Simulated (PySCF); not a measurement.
C₇H₁₄SSi

```yaml
atoms:
  - { symbol: C, position_ang: [4.4621, 0.1791, -0.9320] }
  - { symbol: C, position_ang: [3.1856, -0.1060, -0.7177] }
  - { symbol: Si, position_ang: [2.1416, 0.6514, 0.6253] }
  - { symbol: C, position_ang: [0.7802, -0.4115, 1.3862] }
  - { symbol: C, position_ang: [0.2569, 0.6202, 0.3860] }
  - { symbol: S, position_ang: [-0.4288, 0.0272, -1.1621] }
  - { symbol: C, position_ang: [-2.2012, -0.2906, -0.7613] }
  - { symbol: C, position_ang: [-2.9414, 1.0094, -0.4937] }
  - { symbol: C, position_ang: [-2.3452, -1.2864, 0.3756] }
  - { symbol: H, position_ang: [5.0292, -0.2775, -1.7280] }
  - { symbol: H, position_ang: [4.9985, 0.8846, -0.3186] }
  - { symbol: H, position_ang: [2.6886, -0.8161, -1.3681] }
  - { symbol: H, position_ang: [2.6590, 1.7437, 1.4335] }
  - { symbol: H, position_ang: [0.4664, -0.2713, 2.4122] }
  - { symbol: H, position_ang: [0.6864, -1.4429, 1.0760] }
  - { symbol: H, position_ang: [-0.3359, 1.4292, 0.7918] }
  - { symbol: H, position_ang: [-2.5630, -0.7354, -1.6929] }
  - { symbol: H, position_ang: [-2.6048, 1.4614, 0.4377] }
  - { symbol: H, position_ang: [-2.7728, 1.7159, -1.3034] }
  - { symbol: H, position_ang: [-4.0102, 0.8186, -0.4119] }
  - { symbol: H, position_ang: [-3.3941, -1.5472, 0.5089] }
  - { symbol: H, position_ang: [-1.9751, -0.8611, 1.3059] }
  - { symbol: H, position_ang: [-1.7866, -2.1947, 0.1606] }
```

Geometry: GFN2-xTB.

Method: PBE0/pcSseg-1, SCF density, gas phase, non-relativistic in PySCF 2.14.0.

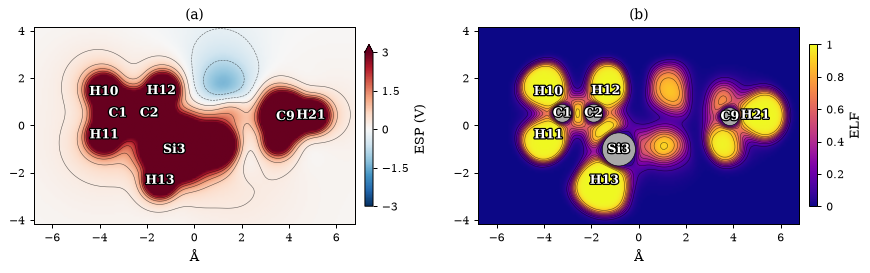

Figure 1. (a) electrostatic potential; (b) electron localisation function on the plane of atoms C1, C2 and Si3. Grey discs cover the atomic cores in the ELF map.

Question: What do the fields say about this system?

Answer: Atoms in the plane: C, Si and H.
C–C (1.33 Å): the ELF peaks at about 0.95 between the atoms (a short, multiple covalent bond).
C–Si (1.86 Å): the ELF peaks at about 0.95 between the atoms (a shared electron pair).
C–H (1.08 Å): the ELF climbs to about 1 towards the hydrogen, as it does in any bond to H; an ordinary covalent bond to hydrogen.
Si–H (1.45 Å): the ELF climbs to about 1 towards the hydrogen.
In this plane, outside the dense part of the molecule, the potential is most negative (−1.4 V) near S6, which lies off the plane.

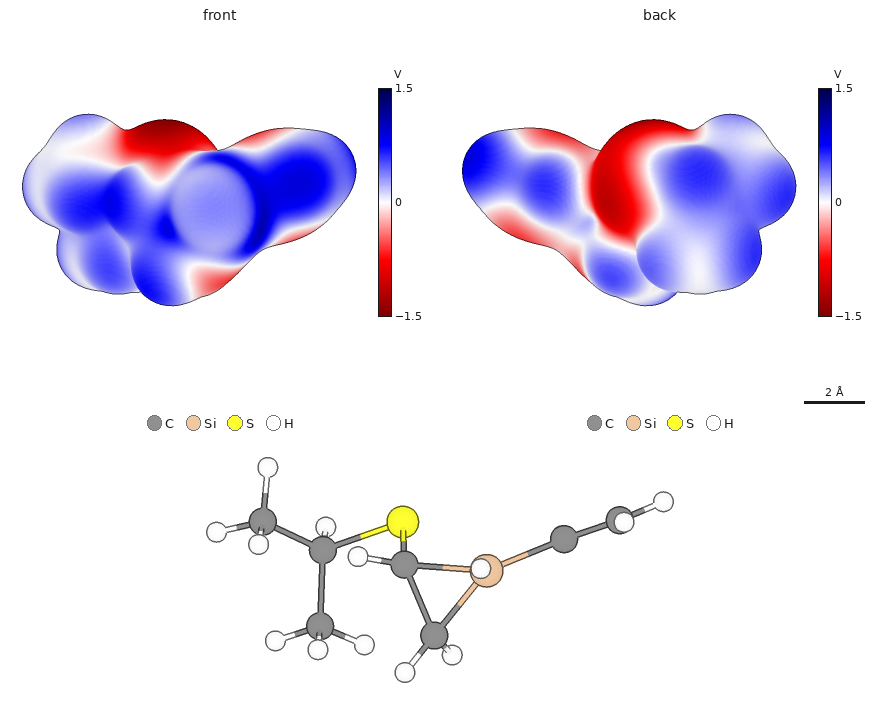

Figure 2. The molecular electrostatic potential painted on the density surface at 0.002 e/bohr³, seen from the front and from behind; red is negative and blue positive. The bare structure is drawn below in the same view.

Question: Describe the electrostatic potential map.

Answer: The most negative region (about −1.3 V, or −30 kcal/mol for a unit charge) lies over S6, the most positive (about +1.0 V, or +23 kcal/mol for a unit charge) over Si3.

Question: How polar is the molecule by this calculation?

Answer: Its dipole moment is 1.06 D.

Timing: the PBE0/pcSseg-1 NMR shielding run behind this (23 atoms in its input) took 2.1 min (wall time) on one thread of Arm Neoverse N1, with a peak memory of 1.1 GiB. The host was shared with other jobs.
